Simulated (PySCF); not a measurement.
# C₃H₉AlO₃: a tour of settings

Aim: see how C₃H₉AlO₃ (`C[O][Al]([O]C)[O]C`) answers to the choice of functional, basis, grid and SCF options.

Computed with PySCF 2.14.0, with density-fitted response routines of our own, on a single molecule, in the gas phase or a continuum. Atoms count from 0, in the outputs and in this text.

1 further run of the same task is left out (it didn't finish). Runs told in other sessions of the task aren't counted.

## Step 1: Starting geometry

16 atoms, charge 0, multiplicity 1; geometry from: GFN2-xTB.

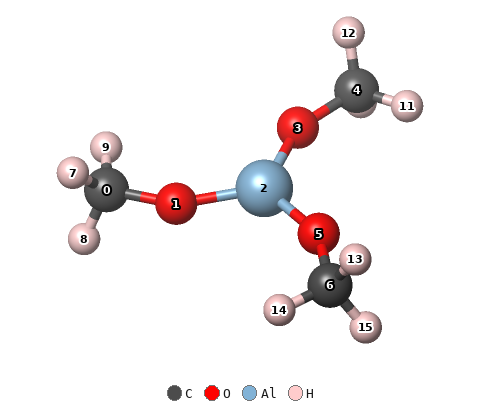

As it starts; carbon dark grey, oxygen red, aluminium light blue, hydrogen pink, atoms numbered; sticks join atoms by distance.

## Step 2: Shielding tensors: PBE0/aug-cc-pVDZ

The job: settings as JSON, then the geometry in Å.

```
{"job": {"kind": "nmr", "xc": "PBE0", "basis": "aug-cc-pVDZ", "pop": true, "scf": {"level_shift": 0.2}}, "charge": 0, "multiplicity": 1}
C      2.778920    -1.017490     0.145128
O      1.647536    -0.196192     0.175469
Al     0.001711    -0.001845     0.204485
O     -0.990890    -1.329818     0.203455
C     -2.271430    -1.891971     0.212707
O     -0.653018     1.520759     0.235720
C     -0.509142     2.911653     0.252125
H      3.403364    -0.798488     1.015848
H      3.348467    -0.812499    -0.765728
H      2.508613    -2.074770     0.160891
H     -2.416459    -2.475790    -0.700701
H     -3.046202    -1.125194     0.267884
H     -2.367292    -2.553086     1.078421
H     -0.977005     3.311399     1.156249
H      0.541620     3.206281     0.238865
H     -1.006393     3.335994    -0.624745
```

Method: GIAO PBE0/aug-cc-pVDZ NMR shielding, non-relativistic, gas phase.

Launch:

```bash
OMP_NUM_THREADS=1 python probes_run.py task.json out
```

This one command runs all jobs of the session in turn.

Standard output:

```text
final grid: 127488 points
cycle   1  E = -587.2363213348  dE =  7.767e-01  |g| = 1.104e+00  |ddm| = 8.163e+00
cycle   2  E = -587.2190303345  dE =  1.729e-02  |g| = 1.219e+00  |ddm| = 3.310e+00
cycle   3  E = -587.4704918315  dE = -2.515e-01  |g| = 2.037e-01  |ddm| = 1.142e+00
cycle   4  E = -587.4790365353  dE = -8.545e-03  |g| = 1.972e-02  |ddm| = 2.745e-01
cycle   5  E = -587.4791945907  dE = -1.581e-04  |g| = 4.398e-03  |ddm| = 4.288e-02
cycle   6  E = -587.4792056423  dE = -1.105e-05  |g| = 1.194e-03  |ddm| = 1.829e-02
cycle   7  E = -587.4792069783  dE = -1.336e-06  |g| = 5.837e-04  |ddm| = 7.537e-03
cycle   8  E = -587.4792072275  dE = -2.491e-07  |g| = 1.940e-04  |ddm| = 2.846e-03
cycle   9  E = -587.4792072691  dE = -4.166e-08  |g| = 9.970e-05  |ddm| = 1.032e-03
cycle  10  E = -587.4792072773  dE = -8.222e-09  |g| = 4.073e-05  |ddm| = 4.084e-04
cycle  11  E = -587.4792072790  dE = -1.621e-09  |g| = 1.479e-05  |ddm| = 1.856e-04
cycle  12  E = -587.4792072793  dE = -3.059e-10  |g| = 6.758e-06  |ddm| = 8.411e-05
level shift removed, Fock matrix diagonalised once more
converged SCF energy = -587.4792072793

GIAO shielding tensors (ppm)
atom      isotropic    diamagn.    paramagn.     s11        s22        s33       span
  0 C      144.347     193.628     -49.281    116.138    118.617    198.286     82.148
  1 O      343.402     376.020     -32.618    319.527    352.931    357.749     38.222
  2 Al     557.659     800.700    -243.041    488.126    592.246    592.605    104.479
  3 O      343.340     375.955     -32.616    319.264    352.986    357.769     38.505
  4 C      144.384     193.538     -49.154    116.113    118.703    198.335     82.222
  5 O      343.405     376.058     -32.653    319.646    353.076    357.493     37.847
  6 C      144.359     193.537     -49.178    116.089    118.680    198.309     82.221
  7 H       27.805      28.480      -0.675     23.501     25.550     34.365     10.864
  8 H       27.805      28.007      -0.202     23.520     25.536     34.359     10.839
  9 H       27.704      26.751       0.953     23.026     26.058     34.026     11.000
 10 H       27.809      27.971      -0.161     23.531     25.532     34.365     10.834
 11 H       27.704      26.716       0.988     23.019     26.065     34.028     11.009
 12 H       27.819      28.511      -0.693     23.526     25.560     34.370     10.845
 13 H       27.809      28.455      -0.646     23.520     25.544     34.362     10.842
 14 H       27.702      26.744       0.959     23.018     26.054     34.035     11.017
 15 H       27.808      28.047      -0.239     23.523     25.543     34.359     10.837
```

It took 58 s on 1 thread of AMD EPYC 7B13, shared host; peak memory 0.85 GiB.

Shifts follow as δ = σ(reference) − σ, with reference shieldings (ppm) from runs at the same level and on the same kind of geometry: ¹H TMS 31.86, ¹³C TMS 197.4, ¹⁷O H2O 337.2. The references are single molecules in the gas phase, so shifts against H2O, NH3, PH3, H3PO4 or CFCl3 are not on the usual liquid scales and can be off by tens of ppm. Atoms listed in one row are averaged.

| atoms | environment | σ (ppm) | δ (ppm) |
| --- | --- | --- | --- |
| C0, C4, C6 | methyl carbon bonded to O | 144.4 | 53.1 |
| H7, H8, H9, H10, H11 and 4 more | hydrogen on a methyl carbon bonded to O | 27.77 | 4.09 |
| O1, O3, O5 | oxygen bonded to C, Al | 343.4 | -6.2 |
| Al2 | aluminium bonded to 3 O | 557.7 | – |

The run also stored atomic charges by several schemes (e):

| atoms | IAO | Hirshfeld | ESP fit |
| --- | --- | --- | --- |
| C0, C4, C6 | -0.19 | -0.04 | -0.29 |
| O1, O3, O5 | -0.68 | -0.32 | -0.44 |
| Al2 | 1.36 | 0.71 | 1.09 |

ESP fit charges:

C0 -0.29; O1 -0.44; Al2 1.09; O3 -0.45; C4 -0.28; O5 -0.43; C6 -0.30; H7 0.13; H8 0.13; H9 0.10; H10 0.13; H11 0.10; H12 0.13; H13 0.13; H14 0.10; H15 0.13

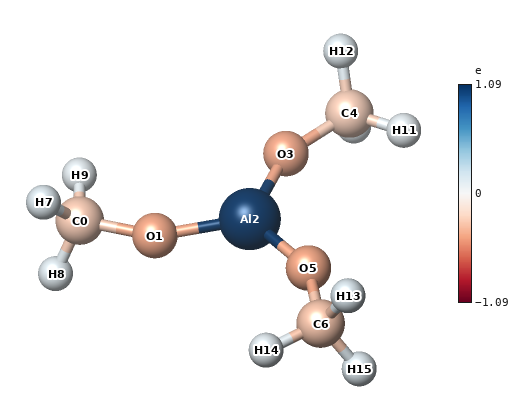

ESP fit charges, as colours on the atoms.

Mulliken charges and Mayer bond orders break down with diffuse functions, so they are left out here.

With diffuse functions Mulliken charges and Mayer bond orders lose their meaning; the other schemes are steadier.

Orbitals, density, ELF and potential are computed afterwards from the orbital file.

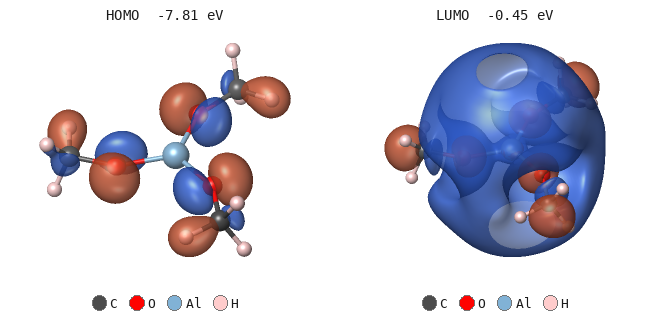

PBE0/aug-cc-pVDZ orbitals near the gap, drawn at the value that encloses 70 % of each; the two colours are the two signs. The LUMO is diffuse and is cut off by the edge of the grid.

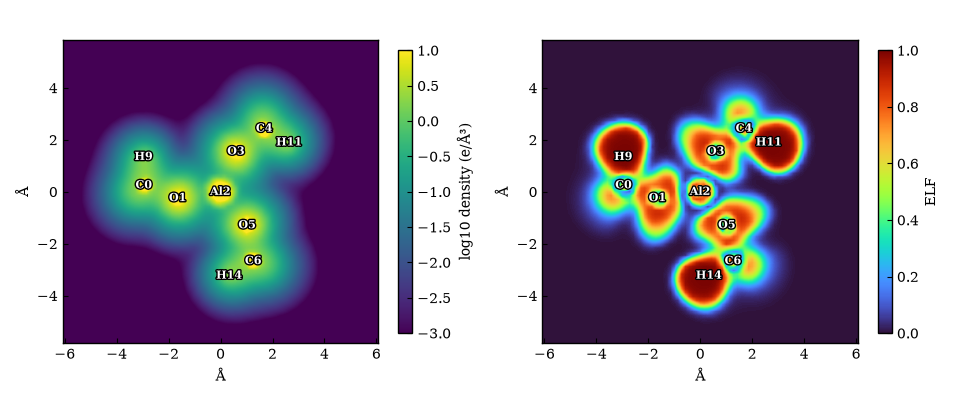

Density (left) and ELF (right) in a plane through or near 10 of the atoms.

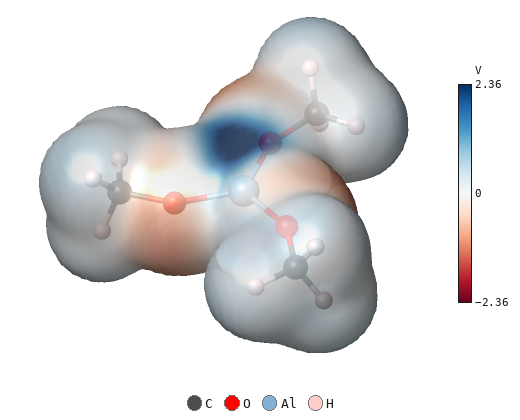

The potential that a unit positive charge feels on the 0.002 e/bohr³ surface, from -1.12 V near O1 to 2.36 V near Al2.

## Step 3: NMR shieldings: X3LYP/pcSseg-1

Same as in step 2 but for these lines:

```diff
@@ -1,2 +1,2 @@
-{"job": {"kind": "nmr", "xc": "PBE0", "basis": "aug-cc-pVDZ", "pop": true, "scf": {"level_shift": 0.2}}, "charge": 0, "multiplicity": 1}
+{"job": {"kind": "nmr", "xc": "X3LYP", "basis": "pcSseg-1", "pop": true, "scf": {"guess": "huckel"}}, "charge": 0, "multiplicity": 1}
 C      2.778920    -1.017490     0.145128
```

Method: GIAO X3LYP/pcSseg-1 NMR shielding, non-relativistic, gas phase.

Standard output:

```text
final grid: 127488 points
cycle   1  E = -584.3068550969  dE =  5.494e-01  |g| = 4.276e+00  |ddm| = 4.185e+00
cycle   2  E = -581.5855213658  dE =  2.721e+00  |g| = 4.983e+00  |ddm| = 5.460e+00
cycle   3  E = -587.6387545564  dE = -6.053e+00  |g| = 7.773e-01  |ddm| = 4.421e+00
cycle   4  E = -587.7173489307  dE = -7.859e-02  |g| = 4.702e-01  |ddm| = 9.682e-01
cycle   5  E = -587.7632078735  dE = -4.586e-02  |g| = 1.101e-01  |ddm| = 3.726e-01
cycle   6  E = -587.7655447236  dE = -2.337e-03  |g| = 1.702e-02  |ddm| = 9.976e-02
cycle   7  E = -587.7655859015  dE = -4.118e-05  |g| = 8.388e-03  |ddm| = 1.383e-02
cycle   8  E = -587.7655986341  dE = -1.273e-05  |g| = 2.325e-03  |ddm| = 5.822e-03
cycle   9  E = -587.7655994247  dE = -7.906e-07  |g| = 8.167e-04  |ddm| = 1.775e-03
cycle  10  E = -587.7655995699  dE = -1.452e-07  |g| = 8.982e-05  |ddm| = 5.752e-04
cycle  11  E = -587.7655995713  dE = -1.436e-09  |g| = 7.461e-06  |ddm| = 6.345e-05
cycle  12  E = -587.7655995713  dE = -1.171e-11  |g| = 2.611e-06  |ddm| = 9.816e-06
converged SCF energy = -587.7655995713

GIAO shielding tensors (ppm)
atom      isotropic    diamagn.    paramagn.     s11        s22        s33       span
  0 C      125.363     238.788    -113.425     96.524     99.643    179.921     83.397
  1 O      345.560     403.521     -57.961    312.750    353.978    369.951     57.201
  2 Al     503.365     801.474    -298.110    432.848    538.399    538.846    105.998
  3 O      345.453     403.493     -58.039    312.340    354.011    370.007     57.667
  4 C      125.396     238.739    -113.343     96.493     99.717    179.977     83.484
  5 O      345.594     403.534     -57.941    312.951    354.128    369.703     56.752
  6 C      125.379     238.746    -113.367     96.463     99.716    179.958     83.495
  7 H       27.701      27.905      -0.205     23.286     25.312     34.504     11.217
  8 H       27.703      28.291      -0.588     23.306     25.303     34.501     11.195
  9 H       27.669      29.155      -1.486     23.080     25.891     34.037     10.957
 10 H       27.709      28.291      -0.582     23.317     25.302     34.507     11.190
 11 H       27.672      29.152      -1.480     23.077     25.900     34.039     10.962
 12 H       27.714      27.900      -0.186     23.312     25.322     34.508     11.197
 13 H       27.706      27.913      -0.207     23.306     25.310     34.503     11.197
 14 H       27.668      29.153      -1.485     23.072     25.886     34.046     10.974
 15 H       27.706      28.267      -0.560     23.310     25.309     34.500     11.189
```

Wall time 24 s (1 thread of AMD EPYC 7B13, shared host); peak memory 0.87 GiB.

Key values: σ C0 125.4, O1 345.5, Al2 503.4, H7 27.69 ppm (means over like atoms).

## Step 4: Spin-spin couplings: PBE0/6-311+G(2d,p) in chloroform

Same as in step 3 but for these lines:

```diff
@@ -1,2 +1,2 @@
-{"job": {"kind": "nmr", "xc": "X3LYP", "basis": "pcSseg-1", "pop": true, "scf": {"guess": "huckel"}}, "charge": 0, "multiplicity": 1}
+{"job": {"kind": "j", "xc": "PBE0", "basis": "6-311+G(2d,p)", "solvent": "chloroform", "scf": {"guess": "sap", "level_shift": 0.2}}, "charge": 0, "multiplicity": 1}
 C      2.778920    -1.017490     0.145128
```

With the program's defaults for keys left out, this is: PBE0/6-311+G(2d,p) indirect spin-spin coupling, non-relativistic, IEF-PCM chloroform.

Standard output:

```text
final grid: 127488 points
cycle   1  E = -586.2297638805  dE = -7.944e-01  |g| = 2.612e+00  |ddm| = 3.353e+00
cycle   2  E = -586.5433346841  dE = -3.136e-01  |g| = 2.548e+00  |ddm| = 2.581e+00
cycle   3  E = -587.5068587806  dE = -9.635e-01  |g| = 5.148e-01  |ddm| = 1.080e+00
cycle   4  E = -587.5686696238  dE = -6.181e-02  |g| = 1.108e-01  |ddm| = 2.875e-01
cycle   5  E = -587.5715032975  dE = -2.834e-03  |g| = 1.278e-02  |ddm| = 9.284e-02
cycle   6  E = -587.5715777491  dE = -7.445e-05  |g| = 4.006e-03  |ddm| = 2.990e-02
cycle   7  E = -587.5715865346  dE = -8.786e-06  |g| = 1.120e-03  |ddm| = 1.055e-02
cycle   8  E = -587.5715875683  dE = -1.034e-06  |g| = 3.964e-04  |ddm| = 3.812e-03
cycle   9  E = -587.5715877278  dE = -1.596e-07  |g| = 1.513e-04  |ddm| = 1.528e-03
cycle  10  E = -587.5715877535  dE = -2.565e-08  |g| = 6.319e-05  |ddm| = 5.763e-04
cycle  11  E = -587.5715877575  dE = -4.050e-09  |g| = 3.205e-05  |ddm| = 2.091e-04
cycle  12  E = -587.5715877583  dE = -7.506e-10  |g| = 1.018e-05  |ddm| = 7.999e-05
level shift removed, Fock matrix diagonalised once more
converged SCF energy = -587.5715877583

Indirect spin-spin couplings (Hz)
  i      j    bonds     total        FC       PSO       DSO        SD
  0 C    1 O    1     12.178    13.631    -1.331    -0.122         -
  0 C    2 Al   2      4.423     4.818    -0.303    -0.092         -
  0 C    3 O    3      0.240     0.251    -0.025     0.014         -
  0 C    5 O    3     -0.039    -0.105     0.020     0.046         -
  0 C    7 H    1    127.241   126.226     0.277     0.737         -
  0 C    8 H    1    127.133   126.117     0.278     0.738         -
  0 C    9 H    1    124.592   123.564     0.270     0.758         -
  1 O    4 C    3     -0.039    -0.104     0.020     0.046         -
  1 O    6 C    3      0.239     0.250    -0.025     0.014         -
  1 O    7 H    2     -4.805    -4.070    -0.823     0.088         -
  1 O    8 H    2     -4.661    -3.924    -0.827     0.089         -
  1 O    9 H    2     -1.490    -0.784    -0.816     0.110         -
  1 O   13 H    4     -0.254    -0.266    -0.095     0.107         -
  1 O   14 H    4     -0.194    -0.189     0.079    -0.083         -
  1 O   15 H    4     -0.255    -0.267    -0.095     0.107         -
  2 Al   4 C    2      4.377     4.769    -0.300    -0.092         -
  2 Al   6 C    2      4.458     4.853    -0.303    -0.093         -
  2 Al   7 H    3      4.383     4.317     0.393    -0.326         -
  2 Al   8 H    3      3.896     3.837     0.379    -0.319         -
  2 Al   9 H    3      0.604     0.767    -0.057    -0.106         -
  2 Al  10 H    3      3.832     3.775     0.375    -0.318         -
  2 Al  11 H    3      0.654     0.817    -0.060    -0.104         -
  2 Al  12 H    3      4.520     4.452     0.395    -0.328         -
  2 Al  13 H    3      4.136     4.073     0.385    -0.323         -
  2 Al  14 H    3      0.596     0.759    -0.056    -0.106         -
  2 Al  15 H    3      4.145     4.082     0.385    -0.323         -
  3 O    4 C    1     12.221    13.671    -1.329    -0.122         -
  3 O    6 C    3     -0.039    -0.104     0.020     0.046         -
  3 O    7 H    4     -0.268    -0.280    -0.097     0.109         -
  3 O    8 H    4     -0.239    -0.251    -0.093     0.105         -
  3 O    9 H    4     -0.193    -0.188     0.078    -0.083         -
  3 O   10 H    2     -4.669    -3.931    -0.828     0.090         -
  3 O   11 H    2     -1.495    -0.788    -0.816     0.110         -
  3 O   12 H    2     -4.877    -4.140    -0.825     0.089         -
  4 C    5 O    3      0.235     0.247    -0.025     0.013         -
  4 C   10 H    1    127.155   126.138     0.279     0.738         -
  4 C   11 H    1    124.484   123.453     0.272     0.759         -
  4 C   12 H    1    127.194   126.178     0.279     0.737         -
  5 O    6 C    1     12.151    13.598    -1.325    -0.122         -
  5 O   10 H    4     -0.232    -0.244    -0.092     0.104         -
  5 O   11 H    4     -0.188    -0.183     0.080    -0.085         -
  5 O   12 H    4     -0.269    -0.281    -0.098     0.110         -
  5 O   13 H    2     -4.746    -4.009    -0.826     0.089         -
  5 O   14 H    2     -1.499    -0.794    -0.815     0.110         -
  5 O   15 H    2     -4.754    -4.017    -0.826     0.089         -
  6 C   13 H    1    127.142   126.126     0.279     0.737         -
  6 C   14 H    1    124.560   123.531     0.271     0.758         -
  6 C   15 H    1    127.183   126.167     0.279     0.737         -
  7 H    8 H    2    -11.684   -11.394     2.312    -2.602         -
  7 H    9 H    2    -11.375   -11.105     2.266    -2.536         -
  7 H   11 H    6     -0.170    -0.006     0.714    -0.879         -
  8 H    9 H    2    -11.432   -11.164     2.260    -2.528         -
  8 H   11 H    6     -0.170    -0.005     0.716    -0.880         -
  9 H   13 H    6     -0.169    -0.006     0.712    -0.876         -
  9 H   15 H    6     -0.170    -0.006     0.718    -0.883         -
 10 H   11 H    2    -11.407   -11.140     2.261    -2.529         -
 10 H   12 H    2    -11.738   -11.450     2.308    -2.596         -
 10 H   14 H    6     -0.169    -0.005     0.713    -0.876         -
 11 H   12 H    2    -11.451   -11.183     2.260    -2.528         -
 12 H   14 H    6     -0.171    -0.006     0.721    -0.885         -
 13 H   14 H    2    -11.410   -11.141     2.263    -2.532         -
 13 H   15 H    2    -11.755   -11.467     2.305    -2.593         -
 14 H   15 H    2    -11.401   -11.133     2.263    -2.532         -
```

It took 41 s on 1 thread of AMD EPYC 7B13, shared host; peak memory 1.1 GiB.

The basis is not made for couplings: without tight functions at the nuclei these values are rough.

A choice of the couplings up to four bonds, sorted by the number of bonds, with means over like pairs; isotopes 27Al, 13C, 1H, 17O:

| pair | bonds | J (Hz) | Fermi contact (Hz) |
| --- | --- | --- | --- |
| C0–H7 | 1 | 126.3 | 125.3 |
| C0–O1 | 1 | 12.2 | 13.6 |
| H7–H8 | 2 | -11.5 | -11.2 |
| C0–Al2 | 2 | 4.4 | 4.8 |
| O1–H7 | 2 | -3.7 | -2.9 |
| Al2–H7 | 3 | 3.0 | 3.0 |

The spin-dipole term was not solved, so all couplings lack that part.

The response was solved for the nuclei of C, H alone, so couplings that need other nuclei can be missing.

Quadrupole couplings from the field gradients of the same density:

| atom | isotope | eQq/h (MHz) | η |
| --- | --- | --- | --- |
| Al2 | 27Al | 31.3 | 0.00 |
| O5 | 17O | -10.2 | 0.07 |
| O3 | 17O | -10.2 | 0.06 |
| O1 | 17O | -10.2 | 0.06 |

Shifts (PBE0/aug-cc-pVDZ, unscaled) and these couplings together give the proton spectrum at 400 MHz below. Couplings to quadrupolar nuclei are left out.

¹H NMR δ 4.09 (s, 9H).

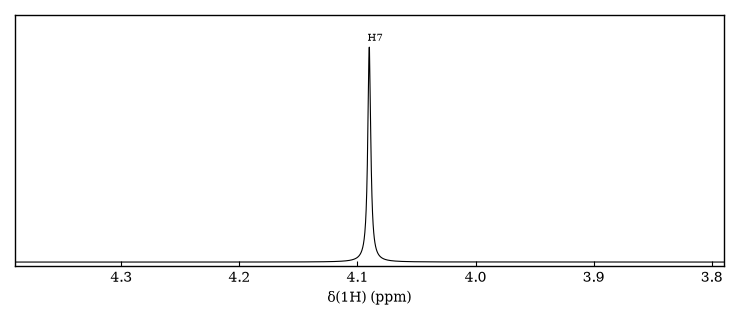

Simulated proton spectrum at 400 MHz, by exact diagonalisation of each spin system; lines 1.2 Hz wide, exchangeable protons uncoupled.

[end of part 1 of 2]
